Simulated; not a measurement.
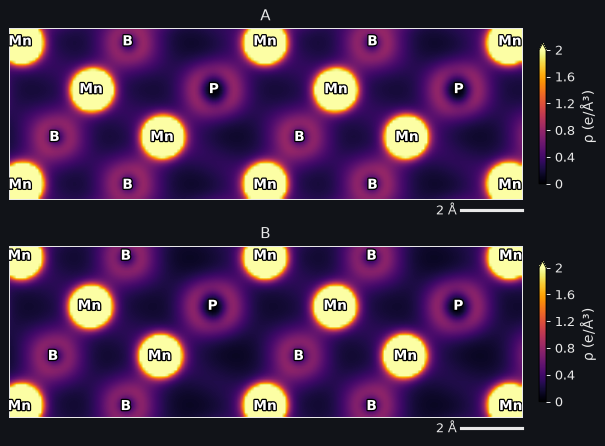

Mn3B2P. The valence pseudo-density of two cells that differ in size and shape, on the (110) plane of each (indices in the axes of the calculation cell), at one length scale and on one colour scale; one has 8.9 and the other 9.8 Å³ an atom.

These are results of DFT PBE, scalar-relativistic, plane waves, PAW, not measurements.

Core electrons are frozen (PAW), and the valence fields are smoothed inside the atomic spheres.

The larger cell:

```cif
data_structure
_symmetry_space_group_name_H-M 'P 1'
_symmetry_Int_Tables_number 1
_cell_length_a 2.8856
_cell_length_b 2.8856
_cell_length_c 16.3361
_cell_angle_alpha 90.000
_cell_angle_beta 90.000
_cell_angle_gamma 120.000
_cell_volume 117.80
loop_
_atom_site_label
_atom_site_type_symbol
_atom_site_fract_x
_atom_site_fract_y
_atom_site_fract_z
_atom_site_occupancy
Mn1 Mn 0.33333 0.66667 0.10726 1
Mn2 Mn 0.66667 0.33333 0.39274 1
Mn3 Mn 0.00000 0.00000 0.25000 1
B1 B 0.33333 0.66667 0.32412 1
B2 B 0.66667 0.33333 0.17588 1
P1 P 0.00000 0.00000 0.00000 1
Mn4 Mn 0.33333 0.66667 0.60726 1
Mn5 Mn 0.66667 0.33333 0.89274 1
Mn6 Mn 0.00000 0.00000 0.75000 1
B3 B 0.33333 0.66667 0.82412 1
B4 B 0.66667 0.33333 0.67588 1
P2 P 0.00000 0.00000 0.50000 1
```

The smaller cell: a = 2.753 Å, b = 2.753 Å, c = 16.279 Å, α = 90.00°, β = 90.00°, γ = 120.00°.

Which panel shows the smaller cell, and what does the compression change?

Panel A is the smaller cell, by 9 % in volume. From the larger cell to the smaller, the shortest Mn–B contact goes from 2.01 to 1.96 Å, and the density at its midpoint from 0.67 to 0.74 e/Å³; Mn–P goes from 2.42 to 2.34 Å, and the density at its midpoint from 0.45 to 0.52 e/Å³; the pressure goes from 6 to 28 GPa; the largest moment (Mn) goes from 1.7 to 1.5 μB.

Of two timed runs behind this (PBE fixed-volume relaxation; inputs of 12 atoms), the shorter took 4.3 min of wall time and the longer 4.6 min, on one thread of Arm Neoverse V1. Launch command: `dft run input.yaml --threads 1 --pin off --max-ram 2560MiB --backend cpu --events-out ev --progress --plain --runs-dir out`. The hosts were shared, and the program was a development build.
